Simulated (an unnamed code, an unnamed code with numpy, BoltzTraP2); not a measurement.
# Carriers in LuP (invented, zincblende type), part 2 of 3

How do electrons and holes move in LuP (invented, zincblende type)? Find the band edges, their curvature and the transport coefficients against doping.

unnamed code; DFT LDA, scalar-relativistic, plane waves, PAW.

So far, gap on the ground-state mesh (eV): step 2 (a first look on a coarse mesh) 1.59; step 3 (relaxing cell and atoms, k-mesh 6×6×6) 1.46; step 4 (relaxing cell and atoms, k-mesh 8×8×8, smearing width 0.02 eV) 1.45. The relaxed cell has a = 6.027 Å (conventional setting).

### Step 6. Bands over the whole zone

Transport needs the bands over the whole zone. They are solved at fixed density on 20×20×20 points, with empty bands.

The input, input.yaml:

```yaml
crystal:
  lattice:
    - [0.0, 3.0133163475, 3.0133163475]
    - [3.0133163475, 0.0, 3.0133163475]
    - [3.0133163475, 3.0133163475, 0.0]
  atoms:
    - { symbol: Lu, position: [0.0, 0.0, 0.0] }
    - { symbol: P, position: [0.75, 0.75, 0.75] }
kpoints:
  mp_grid: { grid: [8, 8, 8] }
  band_path:
    path:
      - [[0.0, 0.0, 0.0], [-0.5, -0.5, 0.0], [-0.375, -0.375, 0.25]]
      - [[-0.375, 0.0, 0.375], [0.0, 0.0, 0.0], [0.0, 0.0, 0.5], [-0.5, -0.25, 0.25], [-0.5, -0.5, 0.0]]
    npoints: 8
hamiltonian:
  xc: lda
scf:
  occupations: { method: gaussian, width: 0.01 }
  n_extra_bands: 8
output:
  eigenvalues: true
  boltztrap: { nscf_kmesh: [20, 20, 20] }
checkpoint:
  read: start.run
  write: ck
  compress: false
  write_wavefunctions: false
  write_every: 100000
```

Command:

```bash
$ dft run input.yaml --threads 2 --pin off --max-ram 5120MiB --backend cpu --events-out ev --progress --plain --runs-dir out
```

Numbers of over 12 decimals in the logs are rounded to 6 here.

What it wrote:

```text
[...]
Crystal: 2 atoms, lattice volume = 54.722 Å³
Basis set: ecut = 420 eV, 1067 PW (Γ)
Bands: 23, of which v1, the nominal top of the filled ones, is band 15 counted from 1 (14 counted from 0)
Symmetry: 24 space group operations
[...]
k-points: 29 of 512 (time reversal used)
[...]
Stability of the state it starts from, as read at its close in the unpolarized treatment: not read negative (Ritz values of 1 − χ₀K, real part plus size of imaginary part, from 1.0 to 2.4, by its mixing steps under the symmetry group of the SCF that read it)
[...]
SCF iter   1: F=—  HF=-15220.858240 eV  |F-HF|=—  |Δ(HF+E_count)|=         —  Δρ=6.04e-7  dr2=6.15e-11  ethr=2.41e-8  ⟨swp⟩=5.0  Hψ=7042  notcnv=0
eigensolver tolerance schedule: the retry pair's looser diagonalisation over-reported the residual by 117494.71 of it (diagonalisation noise at 10.44 of the residual, at the tolerance the schedule requests for it); recorded, not acted on — ethr = c·dr2/N_el stays at c = 1.0e-1
[...]
SCF iter   2: F=-15220.858242 eV  HF=-15220.858242 eV  |F-HF|=1.09e-10  |Δ(HF+E_count)|=   2.13e-6  Δρ=4.25e-7  dr2=7.28e-11  ethr=1.00e-12  ⟨swp⟩=8.4  Hψ=3869  notcnv=0
SCF 1 converged in 2 iterations: F = -15220.858242 eV  dr2 = 7.28e-11
[...]
NSCF: frozen V_eff on 50 k-points
[...]
SCF converged after 2 iterations
Free energy (F): -15220.858242 eV
[...]
Internal energy: -15220.858242 eV  (E = F + TS)
E sigma→0 (E₀):  -15220.858242 eV
Fermi energy:    8.295251 eV
[...]
--- Band table (eV; the first three rows and the last of 29) ---
  k-point 0: bands = [... 11 lower, 3.8504, 6.7152, 6.7152, 6.7152, 10.6703, 11.2789, 11.2789, 15.2328, ... 4 higher]
  k-point 1: bands = [... 11 lower, 3.8505, 6.3666, 6.7784, 6.7784, 11.1600, 11.1600, 11.2903, 14.7450, ... 4 higher]
  k-point 2: bands = [... 11 lower, 3.8525, 5.7831, 6.9113, 6.9113, 11.0869, 11.0869, 12.2485, 13.6396, ... 4 higher]
  k-point 28: bands = [... 11 lower, 3.8597, 5.9677, 6.0178, 7.4752, 9.1804, 11.1202, 12.1678, 12.9451, ... 4 higher]
```

Run time: 15 s. Hardware: 2 threads of Arm Neoverse V1, shared host; peak memory 0.4 GiB; 29 s of CPU time.

Electronic bands along the path, in eV, zero at the Fermi level of the run; v1 is the highest filled band, c1 the lowest empty one:

```csv
point,v4,v3,v2,v1,c1,c2,c3,c4
Γ,-4.45,-1.58,-1.58,-1.58,2.38,2.98,2.98,6.94
X,-4.43,-3.32,-0.72,-0.72,0.72,2.48,4.37,4.37
U,-4.44,-2.83,-1.67,-0.86,1.03,2.99,3.36,5.33
jump to K,-4.44,-2.83,-1.67,-0.86,1.03,2.99,3.36,5.33
Γ,-4.45,-1.58,-1.58,-1.58,2.38,2.98,2.98,6.94
L,-4.44,-3.01,-1.26,-1.26,2.87,3.45,3.45,4.83
W,-4.44,-2.33,-2.28,-0.82,0.89,2.83,3.87,4.65
X,-4.43,-3.32,-0.72,-0.72,0.72,2.48,4.37,4.37
```

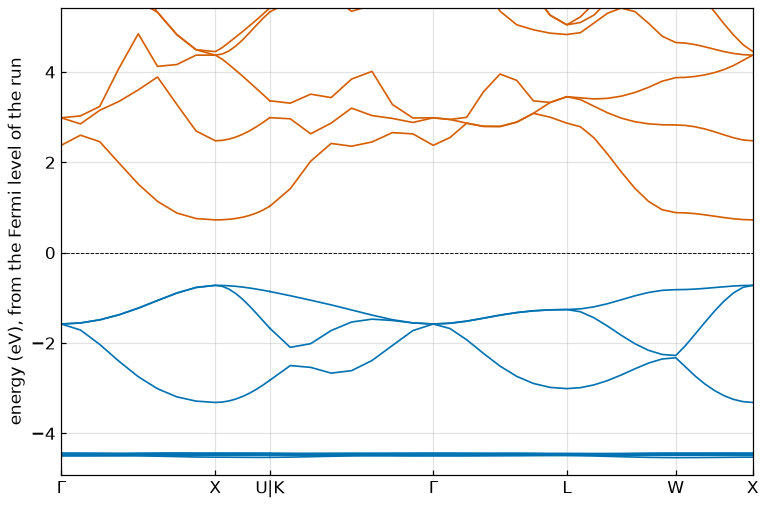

Electronic bands along the path; lines of filled and empty bands in two colours.

The path shows a direct gap of 1.45 eV (valence top at X, conduction bottom at X).

### Step 7. Effective masses

Central differences along 13 directions give the curvature at each extremum. Two step lengths are used, which the caption names.

input.yaml, the sections that differ from step 6:

```yaml
kpoints:
  mp_grid: { grid: [8, 8, 8] }
output:
  eigenvalues: true
  eigenstates:
    kpoints:
      - [0.0, -0.5, -0.5]
      - [0.0, -0.496163326, -0.496163326]
      - [0.003836674, -0.5, -0.496163326]
      - [0.003836674, -0.496163326, -0.5]
      - [0.002712938, -0.497287062, -0.494574124]
      - [-0.002712938, -0.497287062, -0.5]
      - [0.002712938, -0.494574124, -0.497287062]
      - [-0.002712938, -0.5, -0.497287062]
      [... 98 more points cut here ...]
# crystal, hamiltonian, scf, checkpoint: as in step 6
```

What it wrote:

```text
[...]
Crystal: 2 atoms, lattice volume = 54.722 Å³
Basis set: ecut = 420 eV, 1067 PW (Γ)
Bands: 23, of which v1, the nominal top of the filled ones, is band 15 counted from 1 (14 counted from 0)
Symmetry: 24 space group operations
[...]
k-points: 29 of 512 (time reversal used)
[...]
SCF iter   2: F=-15220.858242 eV  HF=-15220.858242 eV  |F-HF|=1.09e-10  |Δ(HF+E_count)|=   2.13e-6  Δρ=4.25e-7  dr2=7.28e-11  ethr=1.00e-12  ⟨swp⟩=8.4  Hψ=3869  notcnv=0
SCF 1 converged in 2 iterations: F = -15220.858242 eV  dr2 = 7.28e-11
[...]
SCF converged after 2 iterations
Free energy (F): -15220.858242 eV
[...]
Internal energy: -15220.858242 eV  (E = F + TS)
E sigma→0 (E₀):  -15220.858242 eV
Fermi energy:    8.295251 eV
[...]
--- Band table (eV; the first three rows and the last of 29) ---
  k-point 0: bands = [... 11 lower, 3.8504, 6.7152, 6.7152, 6.7152, 10.6703, 11.2789, 11.2789, 15.2328, ... 4 higher]
  k-point 1: bands = [... 11 lower, 3.8505, 6.3666, 6.7784, 6.7784, 11.1600, 11.1600, 11.2903, 14.7450, ... 4 higher]
  k-point 2: bands = [... 11 lower, 3.8525, 5.7831, 6.9113, 6.9113, 11.0869, 11.0869, 12.2485, 13.6396, ... 4 higher]
  k-point 28: bands = [... 11 lower, 3.8597, 5.9677, 6.0178, 7.4752, 9.1804, 11.1202, 12.1678, 12.9451, ... 4 higher]
```

Run time: 7.4 s. Hardware: 2 threads; peak memory 0.33 GiB; 14 s of CPU time.

Numbers from this step:

```yaml
gap: 1.448 eV
least_direct_gap_at_the_extrema: 1.448 eV
```

Principal masses from central differences at 0.008 and 0.03 1/Å; none where several bands meet, where no mass tensor could be fitted or where the gap at the point is too small for a parabola. Band extrema:

```csv
band,point,k1,k2,k3,valleys in the zone,degeneracy,E - E_VBM (eV),direct gap there (eV),m1 (m_e),m2 (m_e),m3 (m_e),DOS mass of one valley (m_e),conductivity mass (m_e),non-parabolicity (1/eV)
conduction,X,0,-0.5,-0.5,3,1,1.448,1.448,2.44,2.44,2.49,2.46,2.46,-
valence,X,0,-0.5,-0.5,3,2,0,1.448,-,-,-,-,-,-
```

Cartesian directions of the cell. Directional masses, by row:

```
      band  point  branch from the edge  offset from the edge (eV)  m along 100 (m_e)  m along 010 (m_e)  m along 001 (m_e)  m along 110 (m_e)  m along 101 (m_e)  m along 011 (m_e)  m along 111 (m_e)
conduction      X                     1                          0               2.56               2.47               2.47               2.45               2.45               2.45               2.43
   valence      X                     1                          0               1.34               4.05               4.05               2.02               2.02               3.22               2.19
   valence      X                     2                          0               1.34              0.369              0.369              0.578              0.578              0.377              0.496
```

Band alignment, in eV, zero at the valence-band maximum:

|  | energy (eV) |
| --- | --- |
| conduction X | 1.45 |
| valence X | 0.00 |
| valence X | 0.00 |

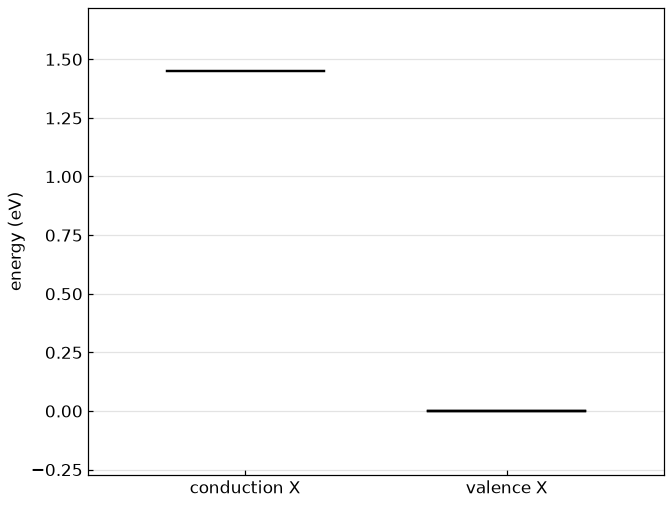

Band alignment.

The refined gap is 1.448 eV, within a few meV of the value on the ground-state mesh. Spin–orbit coupling is left out, and with these heavy atoms it can move the edges and change the masses.

### Step 8. Boltzmann transport at constant relaxation time

The bands are interpolated by star functions and summed on a fine mesh. With rigid bands and one relaxation time τ, the Seebeck coefficient is free of τ and the conductivities scale with it.

This step: DFT LDA, scalar-relativistic, plane waves, PAW (unnamed code with numpy post-processing).

Numbers from this step:

```yaml
hole_density_of_states_mass_at_300_k: 6.68 m_e, all valleys
electron_density_of_states_mass_at_300_k: 4.04 m_e, all valleys; rough where light
gap_used: 1.448 eV
```

Rigid bands, constant relaxation time; rows that the mesh does not resolve are left out; x, y and z agree. Transport, by row, the first 40 of 48 rows:

| T (K) | doping (cm^-3, + holes) | mu - E_VBM (eV) | S x (uV/K) | sigma/tau x (1/(Ω m s)) | kappa_e/tau x (W/(m K s)) | S² sigma/tau x (W/(m K² s)) | R_H, B along z (cm³/C) | Lorenz number (1e-8 V²/K²) | conductivity mass (m_e) | minority/majority carriers | mean S with tau ~ 1/DOS (uV/K) |
| --- | --- | --- | --- | --- | --- | --- | --- | --- | --- | --- | --- |
| 300 | -1.00e21 | 1.539 | -110.1 | 2.16e19 | 1.43e14 | 2.62e11 | -0.00474 | 2.21 | 1.3 | 6.00e-27 | -82.2 |
| 300 | -3.00e20 | 1.474 | -194.5 | 5.85e18 | 3.62e13 | 2.21e11 | -0.0172 | 2.06 | 1.44 | 2.50e-25 | -163.2 |
| 300 | -1.00e20 | 1.435 | -284.1 | 1.87e18 | 1.12e13 | 1.51e11 | -0.053 | 1.99 | 1.5 | 3.40e-24 | -250.8 |
| 300 | -3.00e19 | 1.4 | -386.2 | 5.53e17 | 3.26e12 | 8.24e10 | -0.178 | 1.97 | 1.53 | 4.30e-23 | -351.7 |
| 300 | -1.00e19 | 1.371 | -480.4 | 1.83e17 | 1.08e12 | 4.23e10 | -0.537 | 1.96 | 1.54 | 4.00e-22 | -445.5 |
| 300 | -3.00e18 | 1.339 | -583.9 | 5.49e16 | 3.22e11 | 1.87e10 | -1.79 | 1.96 | 1.54 | 4.50e-21 | -549 |
| 300 | -1.00e18 | 1.311 | -678.6 | 1.83e16 | 1.07e11 | 8.43e9 | -5.37 | 1.96 | 1.54 | 4.10e-20 | -643.6 |
| 300 | -1.00e17 | 1.251 | -877 | 1.83e15 | 1.07e10 | 1.41e9 | -53.7 | 1.95 | 1.54 | 4.10e-18 | -842 |
| 300 | 1.00e17 | 0.2165 | 939.3 | 1.36e15 | 7.50e9 | 1.20e9 | 97 | 1.84 | 2.08 | 4.10e-18 | 873.4 |
| 300 | 1.00e18 | 0.1569 | 740.9 | 1.36e16 | 7.50e10 | 7.45e9 | 9.7 | 1.84 | 2.08 | 4.10e-20 | 675.1 |
| 300 | 3.00e18 | 0.1285 | 646.3 | 4.07e16 | 2.25e11 | 1.70e10 | 3.23 | 1.84 | 2.08 | 4.60e-21 | 580.5 |
| 300 | 1.00e19 | 0.0972 | 542.7 | 1.36e17 | 7.50e11 | 3.99e10 | 0.97 | 1.84 | 2.08 | 4.10e-22 | 476.9 |
| 300 | 3.00e19 | 0.0685 | 448.5 | 4.06e17 | 2.25e12 | 8.17e10 | 0.323 | 1.85 | 2.08 | 4.50e-23 | 383 |
| 300 | 1.00e20 | 0.0361 | 346.6 | 1.34e18 | 7.49e12 | 1.62e11 | 0.0971 | 1.86 | 2.1 | 3.80e-24 | 281.6 |
| 300 | 3.00e20 | 0.0042 | 256.8 | 3.97e18 | 2.24e13 | 2.62e11 | 0.0325 | 1.88 | 2.13 | 3.70e-25 | 193.4 |
| 300 | 1.00e21 | -0.0381 | 167.7 | 1.26e19 | 7.27e13 | 3.53e11 | 0.00981 | 1.93 | 2.24 | 2.20e-26 | 110.7 |
| 600 | -1.00e21 | 1.519 | -174.4 | 2.27e19 | 2.56e14 | 6.91e11 | -0.00444 | 1.88 | 1.24 | 2.50e-13 | -152.1 |
| 600 | -3.00e20 | 1.431 | -272.5 | 6.49e18 | 7.21e13 | 4.82e11 | -0.0155 | 1.85 | 1.3 | 4.60e-12 | -242.4 |
| 600 | -1.00e20 | 1.366 | -365.6 | 2.13e18 | 2.35e13 | 2.84e11 | -0.0474 | 1.84 | 1.33 | 4.80e-11 | -333.4 |
| 600 | -3.00e19 | 1.301 | -468.8 | 6.34e17 | 6.98e12 | 1.39e11 | -0.159 | 1.84 | 1.33 | 5.60e-10 | -435.9 |
| 600 | -1.00e19 | 1.244 | -563.3 | 2.11e17 | 2.32e12 | 6.69e10 | -0.477 | 1.83 | 1.34 | 5.10e-9 | -530.2 |
| 600 | -3.00e18 | 1.181 | -667 | 6.32e16 | 6.96e11 | 2.81e10 | -1.59 | 1.83 | 1.34 | 5.70e-8 | -633.8 |
| 600 | -1.00e18 | 1.124 | -761.6 | 2.11e16 | 2.32e11 | 1.22e10 | -4.77 | 1.83 | 1.34 | 5.20e-7 | -728.5 |
| 600 | -1.00e17 | 1.005 | -960 | 2.11e15 | 2.35e10 | 1.94e9 | -47.7 | 1.86 | 1.34 | 5.20e-5 | -926.9 |
| 600 | 1.00e17 | 0.4949 | 1030 | 1.14e15 | 1.08e10 | 1.21e9 | 103 | 1.58 | 2.47 | 5.20e-5 | 980.1 |
| 600 | 1.00e18 | 0.3758 | 832.1 | 1.14e16 | 1.03e11 | 7.89e9 | 10.3 | 1.51 | 2.47 | 5.20e-7 | 782.5 |
| 600 | 3.00e18 | 0.319 | 737.4 | 3.42e16 | 3.09e11 | 1.86e10 | 3.42 | 1.51 | 2.47 | 5.70e-8 | 687.8 |
| 600 | 1.00e19 | 0.2566 | 633.7 | 1.14e17 | 1.03e12 | 4.57e10 | 1.03 | 1.51 | 2.47 | 5.10e-9 | 584.2 |
| 600 | 3.00e19 | 0.1996 | 539.2 | 3.41e17 | 3.09e12 | 9.92e10 | 0.343 | 1.51 | 2.48 | 5.70e-10 | 489.8 |
| 600 | 1.00e20 | 0.1366 | 435.9 | 1.14e18 | 1.03e13 | 2.16e11 | 0.103 | 1.51 | 2.48 | 5.10e-11 | 387 |
| 600 | 3.00e20 | 0.0777 | 342.4 | 3.38e18 | 3.07e13 | 3.96e11 | 0.0343 | 1.52 | 2.5 | 5.40e-12 | 295.2 |
| 600 | 1.00e21 | 0.0081 | 242.3 | 1.10e19 | 1.01e14 | 6.44e11 | 0.0104 | 1.53 | 2.57 | 4.20e-13 | 200.8 |
| 900 | -1.00e21 | 1.487 | -209.6 | 2.34e19 | 3.51e14 | 1.03e12 | -0.00418 | 1.67 | 1.2 | 1.30e-8 | -196.7 |
| 900 | -3.00e20 | 1.371 | -311.9 | 6.84e18 | 1.01e14 | 6.65e11 | -0.0144 | 1.64 | 1.24 | 1.90e-7 | -292.9 |
| 900 | -1.00e20 | 1.28 | -406.1 | 2.26e18 | 3.33e13 | 3.73e11 | -0.0437 | 1.64 | 1.25 | 1.90e-6 | -385.3 |
| 900 | -3.00e19 | 1.184 | -509.7 | 6.76e17 | 9.96e12 | 1.76e11 | -0.146 | 1.64 | 1.25 | 2.20e-5 | -488.2 |
| 900 | -1.00e19 | 1.098 | -604.1 | 2.25e17 | 3.38e12 | 8.22e10 | -0.439 | 1.67 | 1.25 | 2.00e-4 | -582.6 |
| 900 | -3.00e18 | 1.004 | -705.9 | 6.77e16 | 1.24e12 | 3.37e10 | -1.46 | 2.03 | 1.25 | 0.0022 | -685.6 |
| 900 | -1.00e18 | 0.9206 | -784.1 | 2.31e16 | 1.04e12 | 1.42e10 | -4.19 | 5.01 | 1.24 | 0.019 | -774 |
| 900 | -1.00e17 | 0.7938 | -574.7 | 5.47e15 | 3.06e12 | 1.81e9 | -11.1 | 62.1 | - | 0.5 | -788.9 |

Mean of the diagonal. Table of Seebeck coefficient by p-type doping:

| p-type doping (cm^-3) | 300 K (μV/K) | 600 K (μV/K) | 900 K (μV/K) |
| --- | --- | --- | --- |
| 1.0e17 | 939 | 1030 | -46.1 |
| 1.0e18 | 741 | 832 | 791 |
| 3.0e18 | 646 | 737 | 769 |
| 1.0e19 | 543 | 634 | 674 |
| 3.0e19 | 448 | 539 | 580 |
| 1.0e20 | 347 | 436 | 477 |
| 3.0e20 | 257 | 342 | 383 |
| 1.0e21 | 168 | 242 | 280 |

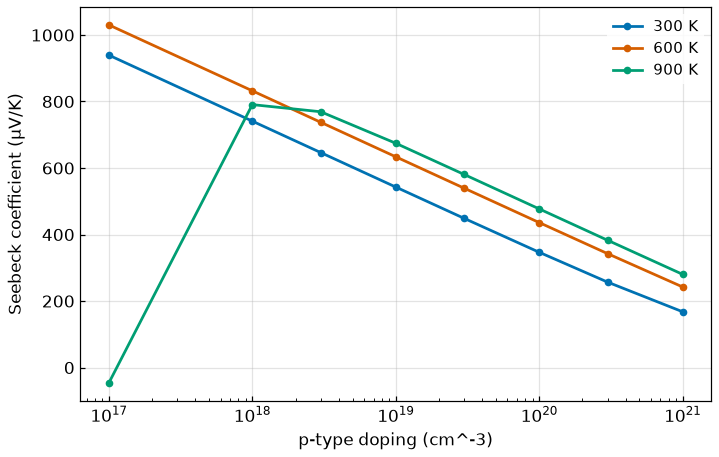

Seebeck coefficient, plotted against p-type doping.

Density of states against energy, zero at the valence-band maximum; read off at these points:

| energy (eV) | density of states (states/eV/cell) |
| --- | --- |
| -1.500 | 0.465 |
| -1.250 | 1.21 |
| -1.000 | 1.68 |
| -0.750 | 4.89 |
| -0.680 | 5.52 |
| -0.500 | 4.38 |
| -0.250 | 3.64 |
| 0.000 | 0.174 |
| 0.250 | 0 |
| 0.500 | 0 |
| 0.750 | 0 |
| 1.000 | 0 |
| 1.250 | 0 |
| 1.500 | 0.608 |
| 1.620 | 1.20 |
| 1.750 | 1.07 |
| 2.000 | 1.02 |
| 2.250 | 0.911 |
| 2.500 | 0.901 |
| 2.750 | 0.918 |

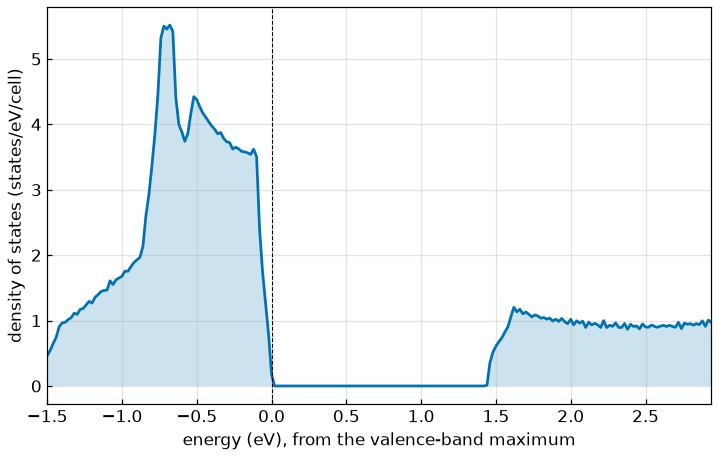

Density of states against energy.

Settings: bands on 20×20×20 points, 1607 star functions (5 a point), sums on 120×120×120; no shift of the gap.

The thermal density-of-states mass of electrons, 4.0 mₑ, differs from 5.1 mₑ from the curvature and the valley count: the parabola holds only over less than kT, as along a flat, narrow band, or the sum near the edge is coarse.

(Part 2 of 3 ends here.)

[Launcher and loader lines and one remark on files are left out of these logs.]

[Logs are printed without paths, hosts, clocks, repeated set-up lines and the standing remarks that a program may print on its own settings, such as how far it seeks lower states.]

[Hosts, paths, dates, database ids (printed as entryN), source tags and the programs' standing remarks are cut or masked in the printed files.]
